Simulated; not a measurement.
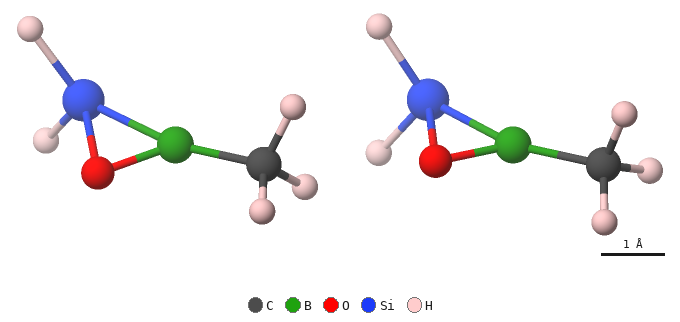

Two geometries of CH$_{5}$BOSi, drawn at one scale. One is the start of a relaxation, the other its converged end. The picture is a ball-and-stick view, seen at a tilt.

Computed with RKS PBE0-D4/def2-TZVP. (force threshold 0.005 eV/Å; at most 200 steps)

Q: Which one is relaxed?

A: The left one is the relaxed one. The largest moves after the best rigid fit, 0.30 Å, are those of H atoms. Largest moves by element: H 0.30 Å, O 0.22 Å, Si 0.13 Å, B 0.04 Å, C 0.03 Å. Some distances before and after: O–Si 1.797 → 1.749 Å, H–Si 1.460 → 1.484 Å, B–O 1.323 → 1.346 Å, B–C 1.567 → 1.545 Å. Among the angles between lasting bonds that change: O–Si–H 103.5° → 111.2°, C–B–Si 159.1° → 164.1°, B–Si–H 121.5° → 124.7°. Among other motions, torsion angles change about B–C by about 25°. Over 14 geometry steps the energy falls by 11.5 kJ/mol. Largest force component: 1.1 eV/Å at the start, 0.0032 eV/Å at the end. The run took 50 s on 2 threads of Arm Neoverse V1, on a shared host.
